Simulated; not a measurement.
# 2H-MoTe₂ bilayer: electron bands in an electric field

2H-MoTe₂ bilayer, with a = 3.501 Å in the plane. Computed with PBE (a plane-wave cutoff of 420 eV and 18 × 18 × 1 k-points). The field stands at right angles to the layer. Each panel has its zero at its own valence-band top.

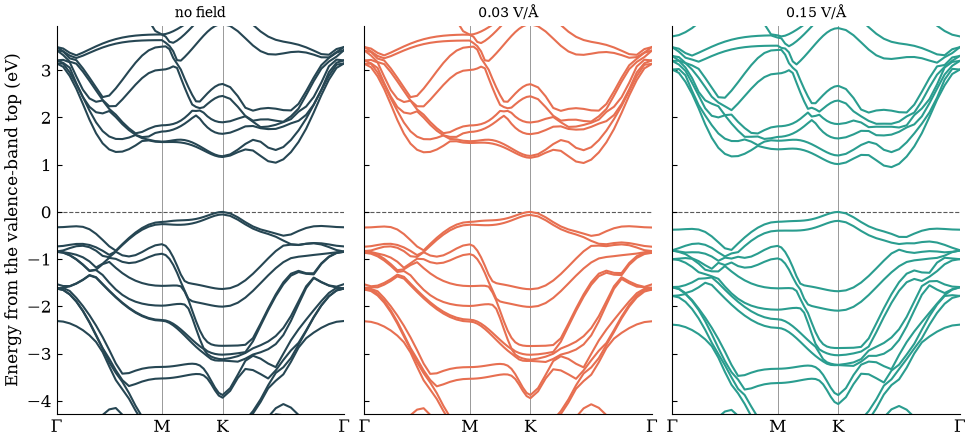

| field | gap on the path (eV) | smallest vertical gap (eV) | valence top | conduction bottom |
| --- | --- | --- | --- | --- |
| no field | 1.04 | 1.16 | K | between K and Γ (about 44 % of the way from K) |
| 0.03 V/Å | 1.04 | 1.15 | K | between K and Γ (about 44 % of the way from K) |
| 0.15 V/Å | 0.95 | 1.01 | K | between K and Γ (about 44 % of the way from K) |

The gap on this path is largest with no field, 1.04 eV, and smallest with 0.15 V/Å, 0.95 eV. Gaps from PBE tend to fall short of measured ones, often by a third or more. Spin–orbit coupling is left out.

Run times and hardware (PBE-D4, Te2Mo, 6 atoms, k-mesh 18×18×1, cutoff 420 eV), all on 4 threads of Intel Xeon Platinum 8488C (Sapphire Rapids), shared host:

| run | wall time |
| --- | --- |
| SCF, bands and DOS | 29 s |
| SCF and bands | 22 s |
| SCF and bands (altered settings) | 22 s |
